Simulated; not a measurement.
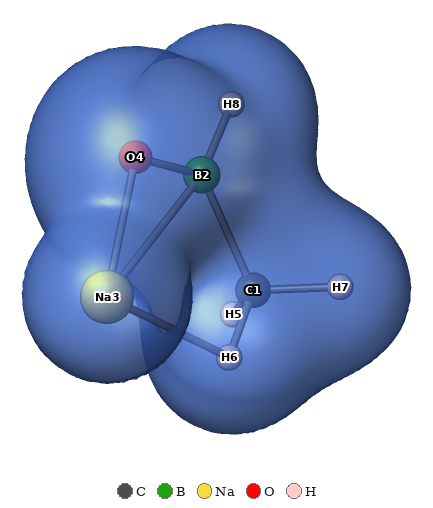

Figure 1: CH$_{4}$BNaO. Isosurface of the total electron density at 0.05 e/Å³ (blue), seen at an oblique angle.

Geometry: B3LYP-D3(BJ)/6-311G**.

These are results of isolated molecule in a Gaussian basis; Kohn-Sham density functional theory, functional PBE0, not measurements.

Input file:

```
crystal:
  periodic: [false, false, false]
  atoms:
    - {symbol: C, position_ang: [-1.668389, -0.673359, -1.261156]}
    - {symbol: B, position_ang: [-0.730882, 0.305193, -0.364372]}
    - {symbol: Na, position_ang: [-2.289057, 2.216843, -1.672478]}
    - {symbol: O, position_ang: [-0.812103, 1.611014, -0.368049]}
    - {symbol: H, position_ang: [-1.056227, -1.300994, -1.920834]}
    - {symbol: H, position_ang: [-2.418912, -0.179509, -1.912921]}
    - {symbol: H, position_ang: [-2.228289, -1.367573, -0.622020]}
    - {symbol: H, position_ang: [0.074499, -0.300464, 0.329934]}
basis:
  gaussian:
    orbitals: def2-TZVPD
hamiltonian:
  xc: {name: PBE0}
output: {forces: true, orbitals: {seedname: orbitals}}
```

Command:

```sh
dft run input.yaml --threads 2 --pin off --max-ram 4350MiB --events-out events.jsonl --progress --plain --runs-dir runs
```

Question: What does this surface tell about the bonding?

Answer: At this value the surface is in one piece. It bridges the sampled B–O (1.31 Å), C–B (1.63 Å), Na–O (2.06 Å) and Na–B (2.79 Å) contacts, where the density stays above the isovalue. On the grid the lowest density along these lines, outside the cores, is 1.9 e/Å³ (B–O, 1.31 Å), 1.1 e/Å³ (C–B, 1.63 Å), 0.3 e/Å³ (Na–O, 2.06 Å) and 0.27 e/Å³ (Na–B, 2.79 Å).

Time and hardware: the run behind this (8 atoms in its input) took 4.8 s on 2 threads of Arm Neoverse V1. The host was shared, and the program was a development build.
